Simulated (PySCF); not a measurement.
**C3H6O2 (SMILES OC1COC1): density, localisation and related maps**

```xyz
11

O    -0.7396    1.6035    0.4443
C     0.0163    0.4532    0.5927
C     1.2120    0.1911   -0.3383
O     0.7553   -1.1296   -0.6091
C    -0.4936   -0.8837    0.0283
H    -0.9859    1.6881   -0.4840
H     0.2856    0.3885    1.6575
H     1.1990    0.8417   -1.2368
H     2.2255    0.2121    0.0968
H    -0.7725   -1.6773    0.7420
H    -1.3245   -0.7494   -0.6941
```

Geometry: PBE0-D3(BJ)/def2-SVP.

These are results of PBE0/def2-SVPD, SCF density, gas phase in PySCF, not measurements.

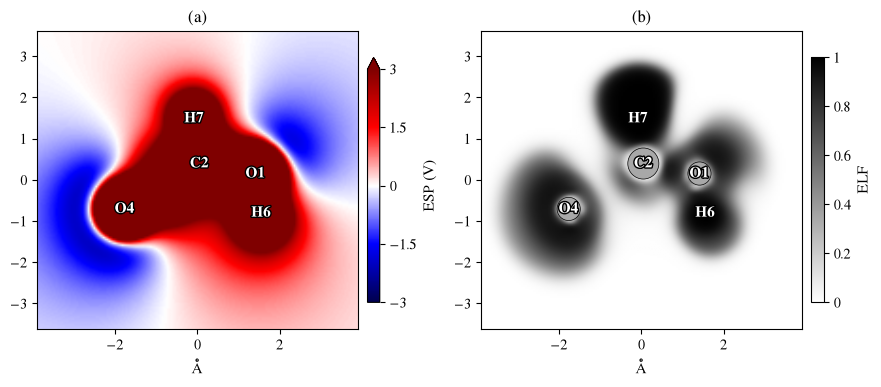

Figure 1. (a) molecular electrostatic potential; (b) electron localisation function on the plane of atoms O1, C2 and H7. Grey discs cover the atomic cores in the ELF map.

**Interpret the plot.**

- The plane passes through O, C and H nuclei.
- C–O (1.38 Å): the ELF peaks at about 0.90 between the atoms; a shared but strongly polarised pair.
- O–H (0.96 Å): the ELF climbs to about 1 towards the hydrogen, as it does in any bond to H (a covalent bond by its length).
- C–H (1.10 Å): the ELF climbs to about 1 towards the hydrogen (an ordinary covalent bond to hydrogen).
- The ELF also peaks beside O4 and O1, away from the bonds: lone-pair regions.
- In this plane, outside the dense part of the molecule, the potential is most negative (−2.0 V) near O4.

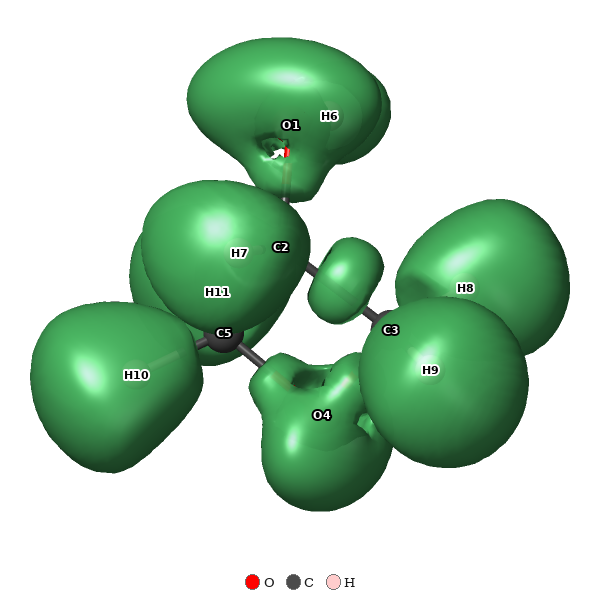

Figure 2. Isosurface of the electron localisation function at 0.75 (green), seen at a tilt. Only the valence region is drawn (cores and ρ < 0.01 e/Å³ removed).

**Where are the electrons localised?**

The surface consists of two regions between bonded C–C atoms (shared pairs), five regions around hydrogen nuclei, one region on O in which the atom's valence shell and bonds are merged and one joined region spread over several atoms (H, O), in which their bonds and any lone pairs are merged. Along the contacts the grid gives the following. C–C (1.54 Å): the ELF peaks at about 0.95 between the atoms (a covalent bond).

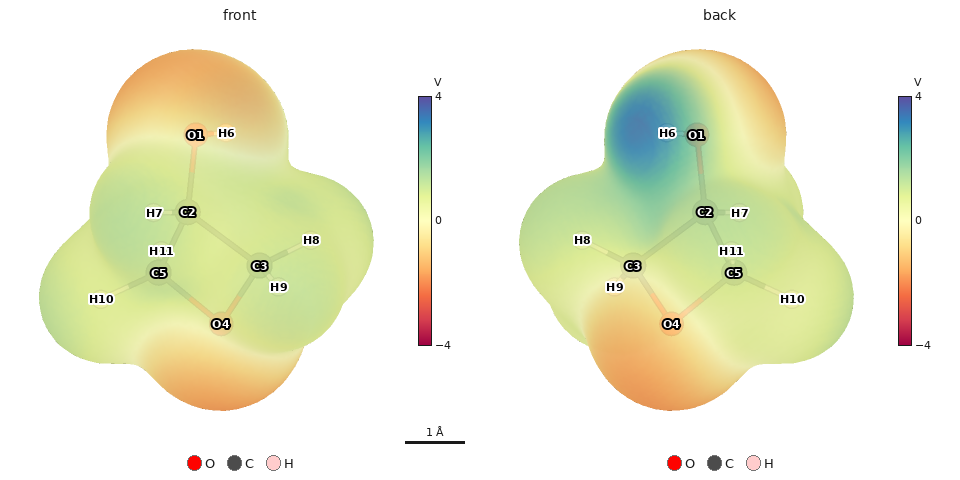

Figure 3. The electrostatic potential painted on the density surface at 0.004 e/bohr³, seen from the front and from behind; the colour scale runs from red (negative) to blue (positive).

**Which sites attract a positive test charge, and which a negative one?**

A positive charge is drawn to the negative regions and a negative charge to the positive ones. The most negative region (about −1.7 V) lies over O4, the most positive (about +3.3 V) over H6. O4 is a likely acceptor of a hydrogen bond.

**What dipole moment does the calculation give?**

Its dipole moment is 0.64 D.

The TDDFT PBE0/def2-SVPD run behind this (11 atoms in its input) took 53 s of wall time on one thread (processor not recorded).
